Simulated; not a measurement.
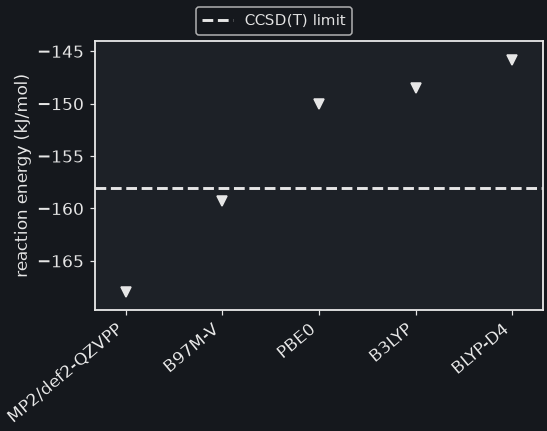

Electronic reaction energy of AlBH₂OF₂ (O[B](F)[AlH][F]) + SiH₄S ([SiH3]S) → AlSiH₄SF ([F][AlH][S][SiH3]) + BH₂OF (OBF) (SMILES in brackets) at several levels (functionals in def2-TZVPP unless a basis is named), isolated molecules at PBE0-D4 triple-zeta geometries, minima by their frequencies, no zero-point or thermal terms. The line is frozen-core CCSD(T) at the basis limit (MP2 extrapolated from triple and quadruple zeta, plus CCSD(T) less MP2 in a smaller set). No dispersion term is added to PBE0 and B3LYP. The distance of MP2/def2-QZVPP to the limit includes basis error.

What range do the values span, the line included?

From −167.9 kJ/mol (MP2/def2-QZVPP) to −145.8 kJ/mol (BLYP-D4).

What do zero-point energy and temperature add?

Zero-point change 5.1 kJ/mol; at 298.15 K and 1 bar the CCSD(T) limit plus thermal terms gives an enthalpy of reaction of −153.5 and a free energy of −153.1 kJ/mol (harmonic PBE0-D4 modes, ideal gas).

Caveats: one conformer of each flexible molecule.
